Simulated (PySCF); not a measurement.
# C₄H₃F₃Se: a tour of settings, part 2 of 2

PySCF 2.14.0. Atoms count from 0. The steps go on from the part before.

## 5. Indirect couplings: WP04/cc-pVDZ

Job settings and geometry (Å):

```
{"job": {"kind": "j", "xc": "WP04", "basis": "cc-pVDZ"}, "charge": 0, "multiplicity": 1}
C     -1.699684    -0.235158     0.365768
C     -0.501122     0.388599    -0.263311
Se    -0.629860     1.767592    -1.379188
C      0.756873    -0.211526     0.084274
F      0.696706    -1.270301     0.924305
C      1.997380     0.136713    -0.305786
F      3.092010    -0.486292     0.086417
F      2.286214     1.132268    -1.113948
H     -2.590155     0.345404     0.144213
H     -1.832058    -1.249919    -0.014314
H     -1.570880    -0.314710     1.445607
```

Method: WP04/cc-pVDZ indirect spin-spin coupling, non-relativistic, gas phase.

Output:

```text
coarse grid: 51368 points
cycle   1  E = -2875.8451621018  dE =  4.855e-01  |g| = 1.225e+00  |ddm| = 7.242e+00
cycle   2  E = -2874.1639086450  dE =  1.681e+00  |g| = 2.691e+00  |ddm| = 6.368e+00
cycle   3  E = -2875.9547070393  dE = -1.791e+00  |g| = 6.993e-01  |ddm| = 5.572e+00
cycle   4  E = -2876.1169669949  dE = -1.623e-01  |g| = 2.057e-01  |ddm| = 2.066e+00
cycle   5  E = -2876.1259687455  dE = -9.002e-03  |g| = 1.459e-01  |ddm| = 7.125e-01
cycle   6  E = -2876.1318493737  dE = -5.881e-03  |g| = 3.086e-02  |ddm| = 2.729e-01
cycle   7  E = -2876.1319873972  dE = -1.380e-04  |g| = 2.149e-02  |ddm| = 8.716e-02
cycle   8  E = -2876.1321091913  dE = -1.218e-04  |g| = 3.734e-03  |ddm| = 3.956e-02
cycle   9  E = -2876.1321130030  dE = -3.812e-06  |g| = 1.048e-03  |ddm| = 1.105e-02
final grid: 108840 points
cycle  10  E = -2876.1321714951  dE =  6.388e-07  |g| = 1.952e-03  |ddm| = 5.162e-03
cycle  11  E = -2876.1321671162  dE =  4.379e-06  |g| = 4.438e-03  |ddm| = 1.035e-02
cycle  12  E = -2876.1321722176  dE = -5.101e-06  |g| = 8.274e-04  |ddm| = 8.039e-03
cycle  13  E = -2876.1321724002  dE = -1.826e-07  |g| = 6.689e-05  |ddm| = 1.367e-03
cycle  14  E = -2876.1321724014  dE = -1.179e-09  |g| = 2.593e-05  |ddm| = 2.027e-04
cycle  15  E = -2876.1321724015  dE = -1.719e-10  |g| = 4.445e-06  |ddm| = 6.117e-05
converged SCF energy = -2876.1321724015

Indirect spin-spin couplings (Hz)
  i      j    bonds     total        FC       PSO       DSO        SD
  0 C    1 C    1     55.926    57.745    -2.165     0.346         -
  0 C    3 C    2     -0.311    -0.285    -0.105     0.079         -
  0 C    4 F    3     -1.547    -0.434    -1.436     0.212     0.111
  0 C    5 C    3      4.446     4.357     0.126    -0.037         -
  0 C    6 F    4      3.719     3.169     0.697    -0.235     0.088
  0 C    7 F    4      0.432     0.560     0.291    -0.246    -0.172
  0 C    8 H    1    149.894   148.445     0.573     0.876         -
  0 C    9 H    1    141.301   139.683     0.740     0.877         -
  0 C   10 H    1    141.705   140.125     0.700     0.880         -
  1 C    3 C    1     89.516    93.321    -4.275     0.470         -
  1 C    4 F    2     19.853    21.447    -6.270     0.249     4.426
  1 C    5 C    2     -3.053    -3.397     0.233     0.111         -
  1 C    6 F    3    -15.017   -10.619     3.646    -0.190    -7.854
  1 C    7 F    3    -19.749   -13.393     1.103     0.189    -7.648
  1 C    8 H    2     -3.113    -2.894    -0.491     0.272         -
  1 C    9 H    2    -12.885   -13.194     0.040     0.270         -
  1 C   10 H    2    -10.255   -10.458    -0.044     0.248         -
  3 C    4 F    1   -208.005  -222.749     8.618     1.295     4.832
  3 C    5 C    1    146.260   153.564    -7.784     0.480         -
  3 C    6 F    2     26.875    31.827   -18.293     0.026    13.314
  3 C    7 F    2     25.946    25.137   -12.816     0.116    13.510
  3 C    8 H    3      4.514     4.569     0.214    -0.270         -
  3 C    9 H    3      5.198     5.150    -0.138     0.186         -
  3 C   10 H    3      4.402     4.350    -0.194     0.246         -
  4 F    5 C    2     51.483    40.344    -5.392     0.215    16.316
  4 F    6 F    3     64.032    15.440     4.942     0.341    43.310
  4 F    7 F    3    -96.957    -6.580  -117.508    -1.359    28.489
  4 F    8 H    4      6.737     6.815     1.048    -1.175     0.048
  4 F    9 H    4      4.026     3.946    -0.779     0.895    -0.036
  4 F   10 H    4      4.666     4.571    -1.200     1.311    -0.017
  5 C    6 F    1   -283.869  -238.023   -29.143     1.330   -18.034
  5 C    7 F    1   -283.260  -233.681   -32.786     1.400   -18.193
  5 C    9 H    4     -5.133    -5.151     0.152    -0.134         -
  5 C   10 H    4     -3.906    -3.940     0.161    -0.128         -
  6 F    7 F    2   -107.067    15.626  -114.619    -0.406    -7.668
  6 F    8 H    5      0.626     0.714     0.982    -1.155     0.086
  6 F    9 H    5     -5.427    -5.344     0.810    -0.762    -0.131
  6 F   10 H    5     -3.954    -4.007     0.864    -0.730    -0.082
  7 F    8 H    5     -0.576     0.056     0.698    -1.191    -0.139
  7 F    9 H    5     -5.067    -4.805     0.786    -0.911    -0.136
  7 F   10 H    5     -3.504    -3.324     0.820    -0.918    -0.082
  8 H    9 H    2    -13.643   -13.642     2.093    -2.093         -
  8 H   10 H    2    -11.632   -11.587     2.105    -2.150         -
  9 H   10 H    2    -20.499   -20.518     1.909    -1.889         -
```

Run time: 25 s. Hardware: 1 thread of Arm Neoverse V2, shared host; peak memory 0.86 GiB.

The run ended normally, but its values are not to be used for the molecule: the state lies near a triplet instability (lowest triplet Hessian root 0.031 Eh), which can inflate the couplings, so they are set aside. Its HOMO lies at -7.21 eV, against -6.31 eV in step 2 (PBE0/pcSseg-1), a different level, so the two don't compare directly.

## 6. Ultraviolet spectrum: B97-D/def2-SVPD

The job, as its differences from that of step 5:

```diff
@@ -1,2 +1,2 @@
-{"job": {"kind": "j", "xc": "WP04", "basis": "cc-pVDZ"}, "charge": 0, "multiplicity": 1}
+{"job": {"kind": "uv", "xc": "B97-D", "basis": "def2-SVPD", "nstates": 6, "ntriplets": 2, "tda": true, "grid": 0, "scf": {"aux": "def2-universal-jfit", "max_cycle": 57}}, "charge": 0, "multiplicity": 1}
 C     -1.699684    -0.235158     0.365768
```

Method: TDA B97-D/def2-SVPD, vertical, gas phase, core orbitals frozen in the response.

Output:

```text
final grid: 11912 points
cycle   1  E = -2855.3894346174  dE =  2.851e-01  |g| = 8.852e-01  |ddm| = 5.821e+00
cycle   2  E = -2853.7677464242  dE =  1.622e+00  |g| = 2.426e+00  |ddm| = 4.602e+00
cycle   3  E = -2855.4577443972  dE = -1.690e+00  |g| = 5.848e-01  |ddm| = 4.107e+00
cycle   4  E = -2855.5247472347  dE = -6.700e-02  |g| = 3.281e-01  |ddm| = 1.400e+00
cycle   5  E = -2855.5558490613  dE = -3.110e-02  |g| = 1.796e-01  |ddm| = 7.675e-01
cycle   6  E = -2855.5647055173  dE = -8.856e-03  |g| = 3.612e-02  |ddm| = 2.695e-01
cycle   7  E = -2855.5649143278  dE = -2.088e-04  |g| = 2.853e-02  |ddm| = 9.889e-02
cycle   8  E = -2855.5651279697  dE = -2.136e-04  |g| = 6.079e-03  |ddm| = 4.261e-02
cycle   9  E = -2855.5651359271  dE = -7.957e-06  |g| = 1.737e-03  |ddm| = 1.109e-02
cycle  10  E = -2855.5651366127  dE = -6.856e-07  |g| = 5.745e-04  |ddm| = 2.720e-03
cycle  11  E = -2855.5651366669  dE = -5.420e-08  |g| = 1.482e-04  |ddm| = 8.380e-04
cycle  12  E = -2855.5651366700  dE = -3.135e-09  |g| = 9.056e-05  |ddm| = 2.492e-04
cycle  13  E = -2855.5651366715  dE = -1.479e-09  |g| = 1.845e-05  |ddm| = 1.164e-04
cycle  14  E = -2855.5651366716  dE = -9.368e-11  |g| = 9.739e-06  |ddm| = 4.111e-05
converged SCF energy = -2855.5651366716

Static polarisability (au): isotropic 88.218, principal 55.373 93.925 115.355

Singlet excitations
state   eV       nm        f      main configurations
  1   1.6030    773.5   0.00001   H->L 1.00
  2   4.2847    289.4   0.29120   H-1->L 0.73, H->L+1 0.10
  3   4.5965    269.7   0.03934   H->L+1 0.86
  4   4.9517    250.4   0.00067   H->L+2 0.99
  5   5.1201    242.2   0.08193   H-2->L 0.68, H-1->L+2 0.14
  6   5.2940    234.2   0.13619   H->L+3 0.85

Triplet excitations (Tamm-Dancoff, eV): 1.2210 1.9678
```

It took 16 s on 1 thread of Arm Neoverse V2, shared host; peak memory 0.52 GiB.

It converged, yet the result is unsound: grid level 0 is too coarse. Its HOMO lies at -5.10 eV, against -6.36 eV in step 3 (PBE0/def2-SVPD), a different level, so the two don't compare directly.

## 7. Comparing the runs: electronic excitations

Excitations and ground-state properties, with basis size and wall time:

| run | lowest singlet (eV) | brightest (eV) | f | gap (eV) | α (Å³) | μ (D) | functions | time |
| --- | --- | --- | --- | --- | --- | --- | --- | --- |
| PBE0/def2-SVPD | 1.75 | 3.97 | 0.236 | 3.27 | 12.60 | 1.52 | 214 | 33 s |
| BLYP/pcseg-1 | 1.62 | 7.25 | 0.348 | 1.39 | 10.69 | 1.32 | 140 | 29 s |

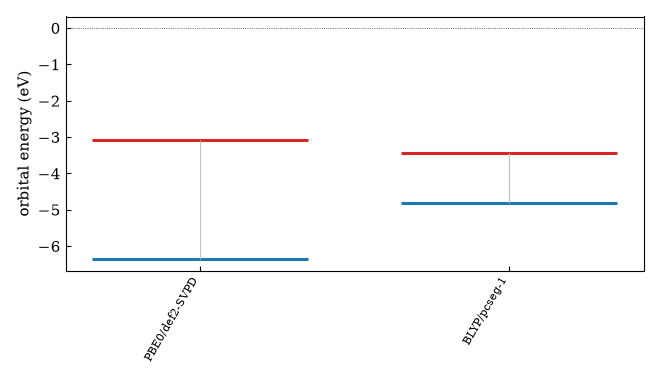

HOMO (blue) and LUMO (red) run by run.

## 8. What came out

This closing draws on all 2 parts.

| quantity | value |
| --- | --- |
| ¹³C shifts against TMS (PBE0/pcSseg-1) | 261.7, 173.4, 143.9, 44.3 ppm |
| ¹H shifts against TMS (PBE0/pcSseg-1, means over atoms taken as alike) | 3.47 ppm |
| ⁷⁷Se shifts against Me2Se (PBE0/pcSseg-1) | 2527 ppm |
| ¹⁹F shifts against CFCl3 (PBE0/pcSseg-1) | -75.7, -104.8, -169.7 ppm |
| surface potential, least and greatest | -0.86 V and 1.24 V |
| lowest singlet (PBE0/def2-SVPD) | 1.75 eV (709 nm), f = 0.000 |
| brightest single state of those computed | state 2, 3.97 eV, f = 0.236 |
| lowest triplet | 1.34 eV |
| range of the lowest singlet | 1.62 to 1.75 eV |
| property runs in this session | 5, of which 0 failed and 2 gave unsound results |

Single values in the summary come from the first run of each kind that ended normally (PBE0/pcSseg-1; PBE0/def2-SVPD), which need not be the best level. At PBE0/pcSseg-1: Shielding is most anisotropic at Se2 (span 6026 ppm, paramagnetic term -3766 ppm). At PBE0/pcSseg-1, counted by nearest atom on the grid, the HOMO lies on Se2 83 %, the LUMO on Se2 35 %; C1 29 %. The lowest singlet, at 1.75 eV, is HOMO→LUMO 1.00 and is dark; of the 6 states computed, the strongest absorption comes from state 2 at 3.97 eV. The lowest triplet lies 0.41 eV below the lowest singlet (triplets in Tamm-Dancoff, singlets in full TDDFT). The lowest singlet runs from 1.62 eV (BLYP/pcseg-1) to 1.75 eV (PBE0/def2-SVPD), while the orbital gap spans 1.39 to 3.27 eV. The lowest state need not be the same one in every run. The runs solved for a few states only, so the brightest column depends on that window. Spin-orbit coupling is left out, which matters for shieldings and couplings at and beside the heavy atoms.
